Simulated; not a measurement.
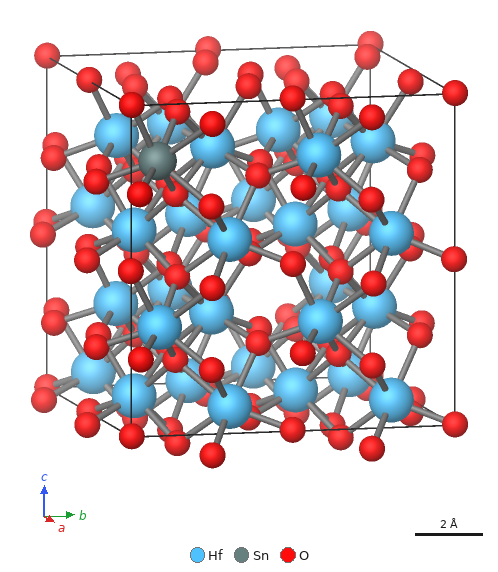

This is the input geometry for a relaxation of a defect cell of composition Hf$_{30}$SnO$_{64}$ (cell charge +1). Style: ball-and-stick. Shown: the cell of the calculation (origin shifted), slightly off an axis.

All numbers below come from DFT, PBEsol, PAW, plane waves.

(plane-wave cutoff 420 eV; k-point mesh 1 × 1 × 1; mesh shifted by (0.25, 0.25, 0.25); collinear spin; atoms relaxed in a fixed cell; force threshold 0.03 eV/Å; at most 80 steps)

```
Hf Sn O
1.0
    10.45658    0.00000    0.00000
     0.00000   10.03455    0.00000
     0.00000    0.00000   10.08314
Hf Sn O
30 1 64
Direct
  0.01759 0.13555 0.62635
  0.01892 0.63274 0.12080
  0.01427 0.63631 0.62685
  0.51920 0.13475 0.12313
  0.51477 0.13093 0.62456
  0.51553 0.63807 0.12251
  0.48304 0.36383 0.37539
  0.48377 0.36339 0.87232
  0.48076 0.86422 0.37457
  0.48569 0.86320 0.87137
  0.98603 0.36468 0.37501
  0.98533 0.36571 0.87499
  0.98182 0.86416 0.37559
  0.98493 0.86470 0.87464
  0.26831 0.36750 0.12306
  0.26678 0.36354 0.62226
  0.26814 0.86353 0.12343
  0.26842 0.86675 0.62457
  0.76460 0.36524 0.12410
  0.76881 0.36542 0.62437
  0.76610 0.86642 0.12129
  0.76517 0.86422 0.62227
  0.23256 0.13166 0.37446
  0.23397 0.13261 0.87400
  0.23241 0.63355 0.37428
  0.23387 0.63331 0.87424
  0.73227 0.13362 0.37372
  0.73257 0.13253 0.87112
  0.73338 0.63625 0.37307
  0.73456 0.63790 0.87244
  0.51476 0.63204 0.62448
  0.18622 0.03257 0.05452
  0.18423 0.03559 0.55816
  0.18461 0.53563 0.05357
  0.18146 0.53803 0.55987
  0.68446 0.03682 0.05525
  0.68553 0.03873 0.55456
  0.68396 0.53622 0.05411
  0.68141 0.53394 0.55240
  0.31433 0.46650 0.30113
  0.31939 0.46606 0.80503
  0.31790 0.96730 0.30481
  0.31633 0.96540 0.80894
  0.81488 0.46050 0.30454
  0.81505 0.46401 0.80535
  0.81614 0.96631 0.30172
  0.81707 0.96324 0.80656
  0.43457 0.46420 0.05709
  0.43480 0.46398 0.55625
  0.43204 0.96560 0.05135
  0.43494 0.96435 0.55663
  0.93276 0.46418 0.05586
  0.93227 0.46334 0.55325
  0.93653 0.96223 0.05452
  0.93249 0.96588 0.55631
  0.06645 0.03780 0.30247
  0.06583 0.03722 0.80406
  0.06593 0.53491 0.30240
  0.06773 0.53777 0.80649
  0.56771 0.03701 0.30715
  0.56476 0.03699 0.80644
  0.56606 0.53600 0.30352
  0.56808 0.53846 0.80520
  0.38327 0.23303 0.24969
  0.38231 0.23334 0.74967
  0.38198 0.72775 0.25209
  0.38224 0.72783 0.75006
  0.88072 0.23172 0.25089
  0.88395 0.22697 0.74997
  0.88146 0.73234 0.24850
  0.88429 0.72733 0.75153
  0.13200 0.27062 0.25064
  0.13602 0.27289 0.74764
  0.13132 0.76902 0.25120
  0.12927 0.77198 0.75050
  0.63681 0.26854 0.25008
  0.63145 0.26494 0.75110
  0.63316 0.77078 0.25350
  0.63412 0.77096 0.74919
  0.11644 0.26690 0.49831
  0.11664 0.26915 0.99830
  0.11852 0.76938 0.49808
  0.11645 0.76949 0.99984
  0.61482 0.26770 0.49989
  0.61149 0.27151 0.99903
  0.61769 0.77171 0.49732
  0.61664 0.77308 0.00380
  0.36767 0.22968 0.49851
  0.36671 0.23025 0.99880
  0.36521 0.72676 0.49884
  0.36657 0.72606 0.99904
  0.87136 0.22931 0.50065
  0.86675 0.22877 0.00036
  0.86429 0.73226 0.49587
  0.86856 0.73259 0.00120
```

Where does the relaxation end?

Answer. O56 moves most: 0.79 Å roughly along +c. Largest moves by element: O 0.79 Å, Hf 0.13 Å, Sn 0.07 Å. The cell stays as it was. Among the contacts that change: Hf1–O56 3.448 → 2.550 Å, Hf15–O81 2.252 → 2.093 Å, Hf14–Hf21 3.380 → 3.532 Å, Hf12–O93 2.241 → 2.111 Å. New bonds form, among them: Hf1–O56 (3.45 → 2.55 Å). Among the angles between lasting bonds that change: Hf13–O56–Hf23 127.0° → 140.5°, Hf17–O32–Hf24 126.0° → 137.2°, Hf14–O54–Hf21 105.1° → 114.1°. Over 7 geometry steps the energy falls by 1.962 eV per cell of the calculation. Largest force component: 1.5 eV/Å at the start, 0.03 eV/Å at the end. The program noted that the starting moments weren't kept.

Step by step:

```tsv
step	E − E(0), meV/atom	largest force component, eV/Å
0	0.00	1.4635
1	-13.47	0.8309
2	-17.46	0.4709
3	-18.64	0.5858
4	-20.15	0.2293
5	-20.55	0.1481
6	-20.62	0.0555
7	-20.66	0.0299
```

After the run, drawn alike:

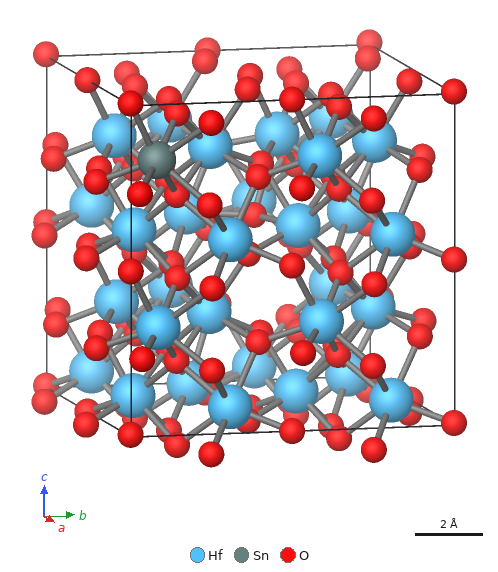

Limits of the set-up: the cell is charged, on a uniform background, and energies carry no finite-size correction.

The PBEsol relaxation behind this (95 atoms in its input) took 15 s of wall time on one NVIDIA GB200 GPU, with 8 threads of Arm Neoverse V2. Launch command: `dft run in.yaml --threads 8 --pin off --max-ram 118750MiB --runs-dir r --events-out ev --progress --plain --backend cuda --devices 0, --max-vram 170GiB`. The host was shared, and the program was a development build.
